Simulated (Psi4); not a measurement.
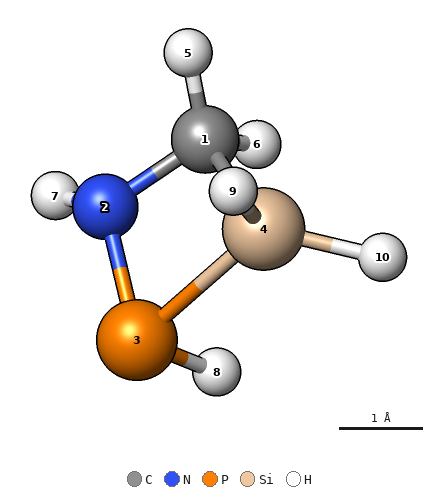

The structure as given in the input (ball-and-stick view, seen at a tilt; atoms are numbered from 1 in the order of the input).

Property calculation, with input and output: CH6NPSi

The run: property calculation of CH6NPSi. Method and program: B3LYP/def2-SVP, RKS (Psi4 1.11).

The geometry comes from this level: PBE0-D4/def2-TZVP.

Input (calc.in):
```
memory 1.6 GB

molecule molecule1 {
  0 1
  C     -0.518900     0.753700    -0.280300
  N      0.388700     0.867200     0.865200
  P      0.973900    -0.716000     1.275900
  Si     0.382300    -0.797300    -0.907400
  H     -0.525900     1.647300    -0.910700
  H     -1.554200     0.512400     0.003600
  H      0.126500     1.500500     1.609100
  H     -0.253100    -1.393600     1.631500
  H      1.493100    -0.499900    -1.848100
  H     -0.429200    -1.925500    -1.435800
  symmetry c1
}

set basis def2-SVP
set reference rks
set puream true
set scf_type cd
set dft_radial_points 99
set dft_spherical_points 590
set cholesky_tolerance 0.001

result, w = energy("b3lyp", return_wfn=True)
oeprop(w, "DIPOLE", "QUADRUPOLE", "MULLIKEN_CHARGES", "LOWDIN_CHARGES")
```

Launched with:
```bash
psi4 calc.in calc.out -n 1
```

Output:
```
Psi4 1.11 release

   => Loading Basis Set <=

    Name: DEF2-SVP
    Role: ORBITAL
    Keyword: BASIS

         ---------------------------------------------------------
                                   SCF
                              RKS Reference
                        1 Threads,   1525 MiB Core
         ---------------------------------------------------------

  ==> Geometry <==

    Molecular point group: c1
    Full point group: C1

    Geometry (in Angstrom), charge = 0, multiplicity = 1:

       Center              X                  Y                   Z               Mass
    ------------   -----------------  -----------------  -----------------  -----------------
         C           -0.946648059054     1.011449563180    -0.521256162388    12.000000000000
         N           -0.039048059054     1.124949563180     0.624243837612    14.003074004430
         P            0.546151940946    -0.458250436820     1.034943837612    30.973761998420
         SI          -0.045448059054    -0.539550436820    -1.148356162388    27.976926534650
         H           -0.953648059054     1.905049563180    -1.151656162388     1.007825032230
         H           -1.981948059054     0.770149563180    -0.237356162388     1.007825032230
         H           -0.301248059054     1.758249563180     1.368143837612     1.007825032230
         H           -0.680848059054    -1.135850436820     1.390543837612     1.007825032230
         H            1.065351940946    -0.242150436820    -2.089056162388     1.007825032230
         H           -0.856948059054    -1.667750436820    -1.676756162388     1.007825032230

  Running in c1 symmetry.

  Rotational constants: A =      0.22311  B =      0.15615  C =      0.10148 [cm^-1]
  Rotational constants: A =   6688.62330  B =   4681.19162  C =   3042.30673 [MHz]
  Nuclear repulsion =  222.369200712179634

  Charge       = 0
  Multiplicity = 1
  Electrons    = 48
  Nalpha       = 24
  Nbeta        = 24

  ==> Algorithm <==

  SCF Algorithm Type is CD.
  DIIS enabled.
  MOM disabled.
  Fractional occupation disabled.
  Guess Type is SAD.
  Energy threshold   = 1.00e-06
  Density threshold  = 1.00e-06
  Integral threshold = 1.00e-12

  ==> Primary Basis <==

  Basis Set: DEF2-SVP
    Blend: DEF2-SVP
    Number of shells: 46
    Number of basis functions: 94
    Number of Cartesian functions: 98
    Spherical Harmonics?: true
    Max angular momentum: 2

  ==> DFT Potential <==

   => LibXC <=

    Version 7.1.2

   => Composite Functional: B3LYP <=

    B3LYP Hyb-GGA Exchange-Correlation Functional

    Deriv               =              1
    GGA                 =           TRUE
    Meta                =          FALSE

    Exchange Hybrid     =           TRUE
    MP2 Hybrid          =          FALSE

   => Exchange Functionals <=

    0.0800   Slater exchange
    0.7200         Becke 88

   => Exact (HF) Exchange <=

    0.2000               HF

   => Correlation Functionals <=

    0.1900   Vosko, Wilk & Nusair (VWN5_RPA)
    0.8100   Lee, Yang & Parr

   => LibXC Density Thresholds  <==

    XC_HYB_GGA_XC_B3LYP:  1.00E-15

   => Molecular Quadrature <=

    Radial Scheme          =       TREUTLER
    Pruning Scheme         =           NONE
    Nuclear Scheme         =       TREUTLER

    Blocking Scheme        =         OCTREE
    BS radius alpha        =              1
    Pruning alpha          =              1
    Radial Points          =             99
    Spherical Points       =            590
    Total Points           =         548404
    Total Blocks           =           3880
    Max Points             =            256
    Max Functions          =             93
    Weights Tolerance      =       1.00E-15

  ==> Integral Setup <==

RuntimeError:
Fatal Error: Disk algorithm for CD JK not implemented.

Printing out the relevant lines from the Psithon --> Python processed input file:
    core.set_global_option("PUREAM", "true")
    core.set_global_option("SCF_TYPE", "cd")
    core.set_global_option("DFT_RADIAL_POINTS", 99)
    core.set_global_option("DFT_SPHERICAL_POINTS", 590)
    core.set_global_option("CHOLESKY_TOLERANCE", 0.001)
--> result, w = energy("b3lyp", return_wfn=True)
    oeprop(w, "DIPOLE", "QUADRUPOLE", "MULLIKEN_CHARGES", "LOWDIN_CHARGES")

!----------------------------------------------------------------------------------!
!                                                                                  !
! Fatal Error: Disk algorithm for CD JK not implemented.                           !
!                                                                                  !
!----------------------------------------------------------------------------------!

    Psi4 run time: 0:00:01.11
```

What the run reported:

```csv
quantity,value
outcome,refused by the program
hardware,"1 thread of AMD EPYC (Zen 3), 24 GiB of memory available, shared host"
```

What went wrong:

The program refused the input: “Fatal Error: Disk algorithm for CD JK not implemented.”

The Psi4 run behind this (10 atoms in its input) lasted 2.2 s of wall time on one thread of AMD EPYC 7B13 (Zen 3). The machine was shared with other jobs, which can slow a run.
